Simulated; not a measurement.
## Run report: WF$_{5}$, single-point calculation

WF$_{5}$ (6 atoms in the cell), computed with DFT PBE, scalar-relativistic, plane waves, PAW, spin-polarised.

The structure was made by a generator, so it may or may not be a known phase. Figures and captions count atoms from 1; the log counts them from 0 in places.

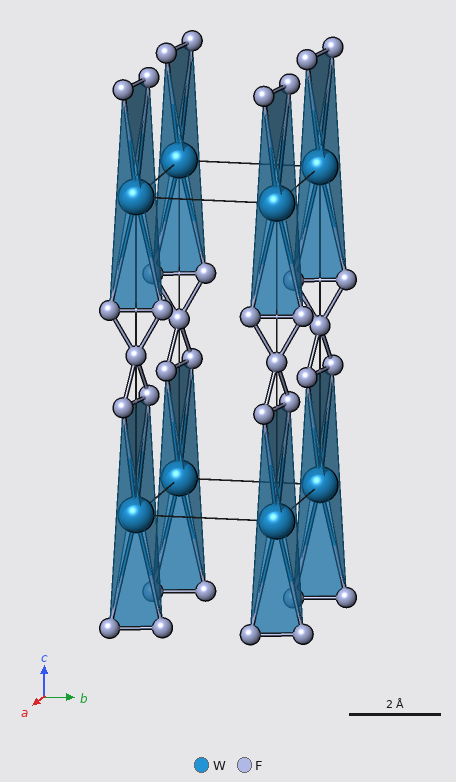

**Figure 1.** The input geometry (polyhedral view of the cell of the calculation, seen slightly off an axis; polyhedra are completed across the faces of the cell). An atom can appear more than once, as a periodic image.

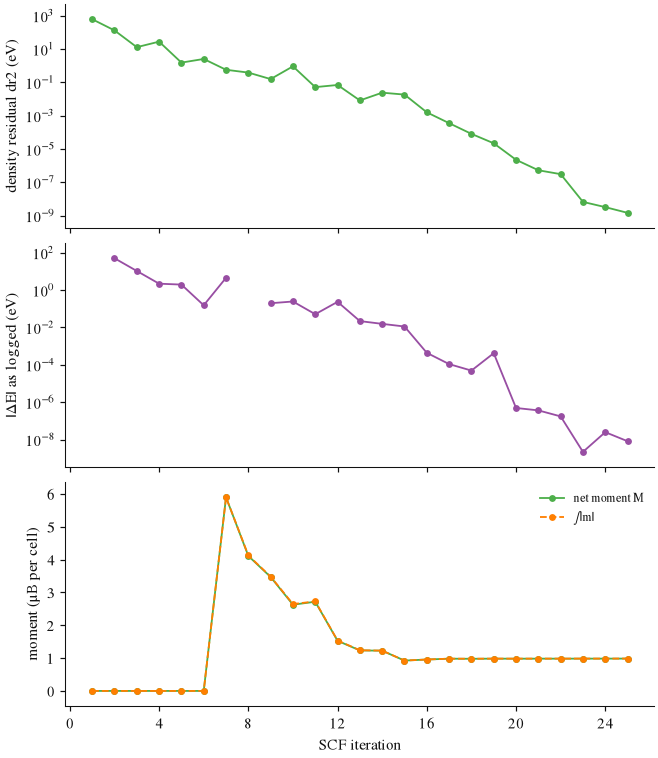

**Figure 2.** Convergence of the self-consistent field: density residual dr2, size of the energy change and magnetic moment against the SCF iteration. The residual falls unevenly and jumps up by a factor of two or more 3 times on the way down. The net moment goes from 0.0 to 1.0 μB per cell, with excursions between 0.0 and 5.9 on the way.

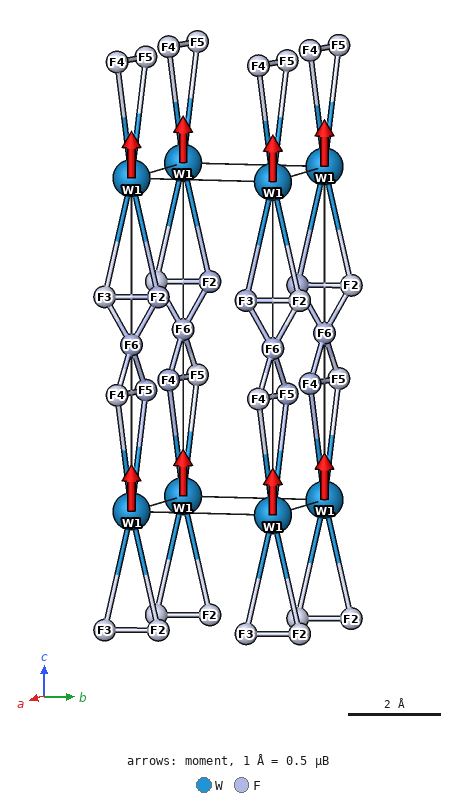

**Figure 3.** Magnetic moments of the sites as red arrows (ball-and-stick view of the cell of the calculation, seen slightly off an axis; neighbours outside the cell are drawn fainter; atoms are numbered from 1 in the order of the input); small moments hardly show. The run is collinear, so the axis drawn is arbitrary. Site moments: W1 (0.53 μB). They are counted near the atoms and needn't add up to the moment of the cell.

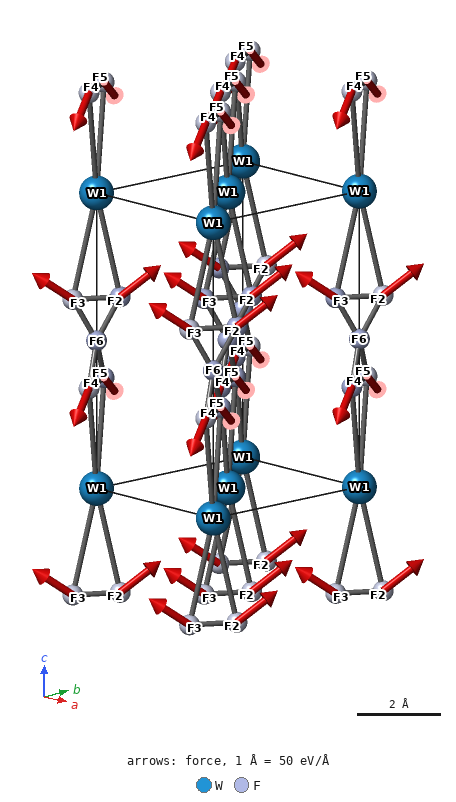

**Figure 4.** Forces on the atoms as red arrows (ball-and-stick view of the cell 2 times as large as that of the calculation, set on its symmetry axes, seen at an oblique angle; neighbours outside the cell are drawn fainter; atoms are numbered from 1 in the order of the input). The largest act on F2, F3, F4, F5 (62.73 eV/Å). The geometry is not a stationary point of this energy.

The input and output of the run follow.

### The input
```yaml
crystal:
  lattice:
    - [2.0823311, -2.39209145, 0.0]
    - [2.0823311, 2.39209145, 0.0]
    - [0.0, 0.0, 7.3339451]
  atoms:
    - { symbol: W, position: [0.0, 0.0, 0.0] }
    - { symbol: F, position: [0.96241609, 0.17596795, 0.64375584] }
    - { symbol: F, position: [0.03758391, 0.82403205, 0.64375584] }
    - { symbol: F, position: [0.17596795, 0.96241609, 0.35624416] }
    - { symbol: F, position: [0.82403205, 0.03758391, 0.35624416] }
    - { symbol: F, position: [0.0, 0.0, 0.5] }
basis:
  ecutwfc: 420
kpoints:
  mp_grid: { grid: [6, 6, 4] }
hamiltonian:
  xc: pbe
scf:
  occupations: { method: gaussian, width: 0.1 }
  lower_state_search: "off"
output:
  forces: true
  stress: true
  eigenvalues: true
  populations: true
magnetization:
  spin_polarized: true
```

Launch command:
```bash
dft run input.yaml --threads 1 --pin off --max-ram 2560MiB --backend cpu --events-out ev --progress --plain --runs-dir out
```

### What the program printed
```
band count auto-derived: 33 (N_el = 49.0; filled up to band 25; 31 by the electrons, moments and atoms)
Engine: dft, x86_64-unknown-linux-gnu
Pseudopotentials: kind: paw
Pseudopotential: W, paw, valence charge 14, recommended cutoff 420 eV (normal), W.paw
Pseudopotential: F, paw, valence charge 7, recommended cutoff 420 eV (normal), F.paw
Functional definition: PBE
  parameter kappa = 0.804
  parameter beta = 0.06672455060314922
  exchange = pbe_x(kappa = kappa, mu = beta*pi^2/3)
  correlation = pbe_c(beta = beta)
Crystal: 6 atoms, lattice volume = 73.063 Å³
Basis set: ecut = 420 eV, 1425 PW (Γ), exchange–correlation on 48×48×100 points (8 copies of the dense FFT grid, shifted against one another)
Bands: 33, of which v1, the nominal top of the filled ones, is band 25 counted from 1 (24 counted from 0)
Symmetry: 4 space group operations
Space group: C222 (ITA 21), of the structure as read, at distance tolerance 4.2e-5 Å
k-points: 39 of 144 (time reversal used)
Non-local potential: W, projectors of the file, l = 0: 3, l = 1: 2, l = 2: 2, l = 3: 1
Non-local potential: F, projectors of the file, l = 0: 2, l = 1: 2, l = 2: 1
PAW form: soft (Blöchl's): semilocal exchange-correlation on the pseudo side does not see the compensation charge
PAW one-centre angular grid: W, 590 points (default); XC on 64 Gauss nodes
PAW one-centre angular grid: F, 110 points (default); XC on 64 Gauss nodes
Initial density: superposition of atomic densities (chi_scale 0.1, normalization cell, long waves of neutral atoms (reshape's long-wave potential 2.77 eV rms, cloud 2.19 Å wide))
Initial wavefunctions: pseudopotential atomic-orbital guess
Functional: x = pbe(κ = 0.804, μ = 0.2195149727645171), c = pbe(β = 0.06672455060314922)
SCF iter   1: F=—  HF=-14421.919033 eV  |F-HF|=—  |Δ(HF+E_count)|=         —  Δρ=2.36e-1 (↑2.36e-1 ↓2.36e-1)  dr2=6.16e2  dr2_m=0.00e0  M=0.000 μB ∫|m|=0.000 μB  β_m=0.30  ethr=3.10e-3  ⟨swp⟩=6.4  Hψ=6206  notcnv=0  defer=4
preconditioner: auto → Kerker (q_TF=auto, 2.553 Å⁻¹)  [metal: Δε(μ)=0.071 eV  Ē_g=14.632 eV  σ=0.100 eV  W_gap=0.38  n_scr=16 (ndim 8)  ℏωp=26.4 eV  f_vac=0.128  D(μ)=0.96/eV (n_scr^D=2)]
spin=Collinear: Kerker preconditioning applied to the charge; magnetization (m = ρ↑ − ρ↓) channel mixes plain (no charge-response kernel on spin).
SCF iter   2: F=—  HF=-14371.527908 eV  |F-HF|=—  |Δ(HF+E_count)|=    5.04e1  Δρ=1.01e-1 (↑1.01e-1 ↓1.01e-1)  dr2=1.31e2  dr2_m=0.00e0  M=0.000 μB ∫|m|=0.000 μB  β_m=0.37  ethr=3.10e-3  ⟨swp⟩=4.0  Hψ=3406  notcnv=0  defer=72
SCF iter   3: F=—  HF=-14360.986114 eV  |F-HF|=—  |Δ(HF+E_count)|=    1.05e1  Δρ=7.60e-2 (↑7.60e-2 ↓7.60e-2)  dr2=1.29e1  dr2_m=0.00e0  M=0.000 μB ∫|m|=0.000 μB  β_m=0.54  ethr=3.10e-3  ⟨swp⟩=3.4  Hψ=3011  notcnv=0  defer=85
SCF iter   4: F=—  HF=-14358.793190 eV  |F-HF|=—  |Δ(HF+E_count)|=    2.19e0  Δρ=4.36e-2 (↑4.36e-2 ↓4.36e-2)  dr2=2.77e1  dr2_m=0.00e0  M=0.000 μB ∫|m|=0.000 μB  β_m=0.50  ethr=3.10e-3  ⟨swp⟩=3.1  Hψ=3008  notcnv=0  defer=74
SCF iter   5: F=—  HF=-14356.837524 eV  |F-HF|=—  |Δ(HF+E_count)|=    1.96e0  Δρ=2.78e-2 (↑2.78e-2 ↓2.78e-2)  dr2=1.53e0  dr2_m=0.00e0  M=0.000 μB ∫|m|=0.000 μB  β_m=0.68  ethr=3.10e-3  ⟨swp⟩=2.9  Hψ=2492  notcnv=0  defer=82
SCF iter   6: F=—  HF=-14356.684466 eV  |F-HF|=—  |Δ(HF+E_count)|=   1.53e-1  Δρ=2.15e-2 (↑2.15e-2 ↓2.15e-2)  dr2=2.53e0  dr2_m=0.00e0  M=0.000 μB ∫|m|=0.000 μB  β_m=0.60  ethr=3.10e-3  ⟨swp⟩=3.2  Hψ=2745  notcnv=0  defer=81
SCF iter   7: F=—  HF=-14352.174981 eV  |F-HF|=—  |Δ(HF+E_count)|=    4.51e0  Δρ=8.51e-2 (↑8.51e-2 ↓7.80e-2)  dr2=5.68e-1  dr2_m=4.29e0  M=5.899 μB ∫|m|=5.899 μB  ethr=3.10e-3  ⟨swp⟩=2.1  Hψ=1410  notcnv=0  defer=81
Mixer restart at iter 7: flushing history
SCF iter   8: F=—  HF=-14355.778770 eV  |F-HF|=—  |Δ(HF+E_count)|=         —  Δρ=3.06e-2 (↑2.82e-2 ↓3.06e-2)  dr2=3.85e-1  dr2_m=5.10e-1  M=4.112 μB ∫|m|=4.128 μB  β_m=0.60  ethr=1.16e-3  ⟨swp⟩=4.8  Hψ=6870  notcnv=0  defer=103
SCF iter   9: F=—  HF=-14355.975707 eV  |F-HF|=—  |Δ(HF+E_count)|=   1.97e-1  Δρ=2.23e-2 (↑1.89e-2 ↓2.23e-2)  dr2=1.57e-1  dr2_m=2.62e-1  M=3.471 μB ∫|m|=3.483 μB  β_m=0.80  ethr=7.85e-4  ⟨swp⟩=2.1  Hψ=3665  notcnv=0  defer=100
SCF iter  10: F=—  HF=-14356.219602 eV  |F-HF|=—  |Δ(HF+E_count)|=   2.44e-1  Δρ=2.35e-2 (↑2.35e-2 ↓1.50e-2)  dr2=9.13e-1  dr2_m=1.69e-1  M=2.627 μB ∫|m|=2.646 μB  β_m=0.32  ethr=3.19e-4  ⟨swp⟩=2.5  Hψ=4608  notcnv=0  defer=115  recentre
SCF iter  11: F=—  HF=-14356.168682 eV  |F-HF|=—  |Δ(HF+E_count)|=   5.09e-2  Δρ=1.65e-2 (↑1.51e-2 ↓1.65e-2)  dr2=5.16e-2  dr2_m=1.61e-1  M=2.717 μB ∫|m|=2.728 μB  β_m=0.58  ethr=3.19e-4  ⟨swp⟩=2.6  Hψ=4353  notcnv=0  defer=120
SCF iter  12: F=—  HF=-14356.402367 eV  |F-HF|=—  |Δ(HF+E_count)|=   2.34e-1  Δρ=9.55e-3 (↑9.55e-3 ↓7.27e-3)  dr2=6.95e-2  dr2_m=2.27e-2  M=1.527 μB ∫|m|=1.536 μB  β_m=0.67  ethr=1.05e-4  ⟨swp⟩=2.1  Hψ=5226  notcnv=0  defer=126
SCF iter  13: F=—  HF=-14356.424147 eV  |F-HF|=—  |Δ(HF+E_count)|=   2.18e-2  Δρ=5.20e-3 (↑5.20e-3 ↓3.66e-3)  dr2=8.20e-3  dr2_m=1.15e-2  M=1.234 μB ∫|m|=1.239 μB  β_m=0.83  ethr=1.05e-4  ⟨swp⟩=2.0  Hψ=4719  notcnv=0  defer=129
SCF iter  14: F=—  HF=-14356.439649 eV  |F-HF|=—  |Δ(HF+E_count)|=   1.55e-2  Δρ=3.94e-3 (↑3.94e-3 ↓3.83e-3)  dr2=2.40e-2  dr2_m=7.53e-3  M=1.226 μB ∫|m|=1.228 μB  β_m=0.92  ethr=1.67e-5  ⟨swp⟩=2.0  Hψ=4695  notcnv=0  defer=130
SCF iter  15: F=—  HF=-14356.450851 eV  |F-HF|=—  |Δ(HF+E_count)|=   1.12e-2  Δρ=1.95e-3 (↑1.95e-3 ↓1.41e-3)  dr2=1.84e-2  dr2_m=4.60e-4  M=0.924 μB ∫|m|=0.925 μB  β_m=0.96  ethr=1.67e-5  ⟨swp⟩=2.0  Hψ=5129  notcnv=0  defer=143
SCF iter  16: F=—  HF=-14356.450414 eV  |F-HF|=—  |Δ(HF+E_count)|=   4.37e-4  Δρ=6.19e-4 (↑6.19e-4 ↓6.17e-4)  dr2=1.59e-3  dr2_m=1.25e-4  M=0.957 μB ∫|m|=0.957 μB  β_m=0.96  ethr=1.67e-5  ⟨swp⟩=1.7  Hψ=2795  notcnv=0  defer=143
SCF iter  17: F=—  HF=-14356.450523 eV  |F-HF|=—  |Δ(HF+E_count)|=   1.09e-4  Δρ=3.42e-4 (↑2.79e-4 ↓3.42e-4)  dr2=3.55e-4  dr2_m=4.05e-5  M=0.982 μB ∫|m|=0.983 μB  β_m=0.98  ethr=3.25e-6  ⟨swp⟩=1.2  Hψ=2522  notcnv=0  defer=143
SCF iter  18: F=—  HF=-14356.450572 eV  |F-HF|=—  |Δ(HF+E_count)|=   4.89e-5  Δρ=1.50e-4 (↑1.10e-4 ↓1.50e-4)  dr2=8.08e-5  dr2_m=4.63e-6  M=0.979 μB ∫|m|=0.980 μB  β_m=0.99  ethr=7.25e-7  ⟨swp⟩=2.2  Hψ=3135  notcnv=0  defer=143
SCF iter  19: F=—  HF=-14356.450155 eV  |F-HF|=—  |Δ(HF+E_count)|=   4.17e-4  Δρ=1.01e-4 (↑1.01e-4 ↓4.85e-5)  dr2=2.20e-5  dr2_m=1.07e-6  M=0.983 μB ∫|m|=0.984 μB  β_m=0.99  ethr=1.65e-7  ⟨swp⟩=2.7  Hψ=3755  notcnv=0  defer=143
SCF iter  20: F=—  HF=-14356.450155 eV  |F-HF|=—  |Δ(HF+E_count)|=   4.88e-7  Δρ=2.67e-5 (↑2.49e-5 ↓2.67e-5)  dr2=2.25e-6  dr2_m=1.97e-7  M=0.982 μB ∫|m|=0.983 μB  β_m=0.99  ethr=4.49e-8  ⟨swp⟩=1.0  Hψ=2423  notcnv=0  defer=143
SCF iter  21: F=—  HF=-14356.450156 eV  |F-HF|=—  |Δ(HF+E_count)|=   3.63e-7  Δρ=1.67e-5 (↑1.34e-5 ↓1.67e-5)  dr2=5.29e-7  dr2_m=4.88e-8  M=0.983 μB ∫|m|=0.984 μB  β_m=1.00  ethr=4.59e-9  ⟨swp⟩=2.3  Hψ=3390  notcnv=0  defer=143
SCF iter  22: F=—  HF=-14356.450156 eV  |F-HF|=—  |Δ(HF+E_count)|=   1.73e-7  Δρ=1.75e-5 (↑1.75e-5 ↓1.54e-5)  dr2=3.09e-7  dr2_m=3.77e-8  M=0.983 μB ∫|m|=0.984 μB  β_m=0.80  ethr=1.08e-9  ⟨swp⟩=2.2  Hψ=3774  notcnv=0  defer=143
iter 23 did not close the SCF: its close was put off for a magnetic moment that had not settled (scf_convergence_deferred on its scf_iter line)
SCF iter  23: F=-14356.450156 eV  HF=-14356.450156 eV  |F-HF|=3.79e-9  |Δ(HF+E_count)|=   2.18e-9  Δρ=3.62e-6 (↑3.62e-6 ↓3.42e-6)  dr2=6.69e-9  dr2_m=6.23e-9  M=0.984 μB ∫|m|=0.985 μB  β_m=0.90  ethr=2.04e-10  ⟨swp⟩=8.6  Hψ=12424  notcnv=0
iter 24 did not close the SCF: its close was put off for a magnetic moment that had not settled (scf_convergence_deferred on its scf_iter line)
SCF iter  24: F=-14356.450156 eV  HF=-14356.450156 eV  |F-HF|=3.27e-10  |Δ(HF+E_count)|=   2.48e-8  Δρ=1.78e-6 (↑1.78e-6 ↓1.52e-6)  dr2=3.24e-9  dr2_m=1.36e-9  M=0.984 μB ∫|m|=0.985 μB  β_m=0.95  ethr=1.37e-11  ⟨swp⟩=2.0  Hψ=7500  notcnv=0
SCF iter  25: F=-14356.450156 eV  HF=-14356.450156 eV  |F-HF|=7.84e-10  |Δ(HF+E_count)|=   8.11e-9  Δρ=8.96e-7 (↑6.98e-7 ↓8.96e-7)  dr2=1.47e-9  dr2_m=2.37e-10  M=0.985 μB ∫|m|=0.986 μB  ethr=6.61e-12  ⟨swp⟩=1.3  Hψ=7284  notcnv=0
SCF 1 converged in 25 iterations: F = -14356.450156 eV  dr2 = 1.47e-9
  greatest PAW one-centre occupation: 1.004 electrons in one spin orbital (limit 2), on the F atom at site 5 (counted from 0), in its partial waves of l = 0
SCF converged after 25 iterations
Magnetization: 0.9846 μB (24.9923 up, 24.0077 down)
Absolute magnetization: 0.9858 μB (∫|ρ↑−ρ↓|, with the PAW one-centre terms)
Spin contamination: 0.0177 ħ² per cell (⟨S²⟩ above its minimum at these occupations)
Per-site moments (μB) at R_I (Å): [(0.5278560095314437, 1.1045500117429499), (0.024893425247754498, 0.48386793316785603), (0.02489342524775445, 0.48386793316785603), (0.024893425247754467, 0.48386793316785603), (0.024893425247754505, 0.48386793316785603), (0.03577707668453778, 0.4976625843347147)]
Free energy (F): -14356.450156 eV
Harris-Foulkes:  -14356.450156 eV  (|F-HF|=7.84e-10)
Internal energy: -14356.430025 eV  (E = F + TS)
E sigma→0 (E₀):  -14356.440091 eV
Entropy (-TS):   -0.020131 eV (-3.355 meV/atom)
Fermi energy:    9.883186 eV
--- Per-component energies (eV) ---
  E_band       = -534.270525
  E_kinetic    = 1553.743017
  E_local      = -5912.799299  (includes V_loc(G=0)·N_el)
  E_nonlocal   = 401.442081
  E_hartree    = 2320.257712
  E_xc         = -666.029212
  E_vxc        = -751.387274  (∫ρ·V_xc dr)
  E_paw        = -9575.324793  (= ΣΔE_a)
  E_vpaw       = -465.792907  (= ΣTr[D̂ρ^β])
  E_aug_tail   = 0.010335  (compensation charges beyond the density's cutoff)
  E_ewald      = -2477.729865
  E_smearing   = -0.020131  (= −TS)
  E_closure    = -0.000000  (closes the sum)
  Σ components = -14356.450156   (vs F -14356.450156, Δ=0.00e0)
--- Forces (eV/Å), atoms counted from 1 ---
  atom   1  W      0.00000000     0.00000000     0.00000000
  atom   2  F     22.87811240    46.02494486    35.96255756
  atom   3  F    -22.87811240   -46.02494486    35.96255756
  atom   4  F     22.87811240   -46.02494486   -35.96255756
  atom   5  F    -22.87811240    46.02494486   -35.96255756
  atom   6  F      0.00000000     0.00000000     0.00000000
  max |Σ_I F_I| component: 7.11e-15 eV/Å
--- Stress (GPa, compression-positive) ---
       52.935881       0.000000       0.000000
        0.000000     204.328588       0.000000
        0.000000       0.000000     347.072908
  P = ⅓ Tr σ = 201.4458 GPa (2014.458 kbar)
--- Band table (eV; the first three rows and the last of 78) ---
  k-point 0 ↑: bands = ["-64.4964", "-36.8506", "-32.7950", "-28.9442", "-28.5313", "-28.4582", "-18.7268", "-18.3591", "-16.4091", "-11.2937", "-8.5984", "-7.8821", "-7.0471", "-6.8470", "-3.6647", "-1.2273", "2.0052", "2.1904", "2.7199", "5.3806", "5.6278", "8.0766", "8.7648", "9.7138", "9.8208", "10.7594", "11.1004", "11.8535", "11.8783", "11.9742", "12.6213", "13.8206", "17.2795"]
  k-point 1 ↑: bands = ["-64.4964", "-36.8509", "-32.7938", "-28.9466", "-28.5313", "-28.4582", "-18.7188", "-18.3592", "-16.4089", "-11.3129", "-8.5982", "-7.8808", "-7.0482", "-6.8469", "-3.6672", "-1.2297", "2.0070", "2.1899", "2.9537", "5.3743", "5.4011", "8.0763", "8.7619", "8.8267", "10.7106", "10.7862", "11.1218", "11.8824", "11.8837", "12.2116", "12.6184", "13.7059", "16.5002"]
  k-point 2 ↑: bands = ["-64.4964", "-36.8511", "-32.7926", "-28.9490", "-28.5313", "-28.4582", "-18.7108", "-18.3594", "-16.4087", "-11.3320", "-8.5977", "-7.8796", "-7.0494", "-6.8467", "-3.6697", "-1.2321", "2.0082", "2.1896", "3.2578", "5.0395", "5.4220", "8.0780", "8.4902", "8.7578", "10.6726", "11.1204", "11.1334", "11.8769", "11.8866", "12.6146", "12.8945", "13.2960", "15.8890"]
  k-point 38 ↓: bands = ["-64.2076", "-36.6587", "-32.5774", "-28.4280", "-28.3713", "-28.3382", "-19.2800", "-18.4239", "-17.5626", "-10.6850", "-8.8939", "-7.7994", "-4.8325", "-4.3902", "-3.8550", "-1.9326", "1.3889", "1.9241", "4.0071", "5.0664", "7.5989", "7.9427", "9.2070", "9.3395", "9.7871", "10.2707", "10.6081", "13.3796", "13.4165", "13.6005", "15.2953", "15.3067", "16.7139"]
--- Löwdin populations: 6 sites ---
  site symbol       q [e]    m [muB]
     0      W     14.0625     0.7850
     1      F      6.9260     0.0355
     2      F      6.9260     0.0355
     3      F      6.9260     0.0355
     4      F      6.9260     0.0355
     5      F      6.6448     0.0440
  spilling = 0.012014 (of n_electrons = 49.000000)
```

### File populations.tsv
```
# site	symbol	l	j	q_up	q_dn
# orbitals = lowdin
# n_electrons = 49.000000
# spilling = 0.012014
0	W	0_5S	-	0.997088	0.997059
0	W	0_6S	-	0.623842	0.564267
0	W	1_5P	-	2.998157	2.997957
0	W	2_5D	-	2.804634	2.079475
1	F	0_2S	-	0.936629	0.929419
1	F	1_2P	-	2.544138	2.515819
2	F	0_2S	-	0.936629	0.929419
2	F	1_2P	-	2.544138	2.515819
3	F	0_2S	-	0.936629	0.929419
3	F	1_2P	-	2.544138	2.515819
4	F	0_2S	-	0.936629	0.929419
4	F	1_2P	-	2.544138	2.515819
5	F	0_2S	-	0.983315	0.979793
5	F	1_2P	-	2.361105	2.320618
```

### Key numbers

```json
{"quantity": "outcome", "value": "converged"}
{"quantity": "space group (tolerance 0.01 Å)", "value": "C222 (21)"}
{"quantity": "electrons treated", "value": "49"}
{"quantity": "free energy", "value": "−14356.4502 eV"}
{"quantity": "Fermi energy", "value": "9.883 eV"}
{"quantity": "gap on the k-point mesh", "value": "none (metallic)"}
{"quantity": "net moment of the cell", "value": "0.98 μB"}
{"quantity": "integrated absolute moment", "value": "0.99 μB"}
{"quantity": "pressure", "value": "201.45 GPa"}
{"quantity": "largest force (length of the vector)", "value": "62.730 eV/Å"}
{"quantity": "hardware", "value": "1 thread of Intel Xeon @ 2.50GHz (Skylake/Cascade Lake), 189 GiB of memory available, shared host"}
{"quantity": "wall time", "value": "72 s"}
{"quantity": "peak memory", "value": "0.42 GiB"}
```

Warnings of the run: spin is on but no starting moments are given. Spin–orbit coupling is left out, which matters for W.
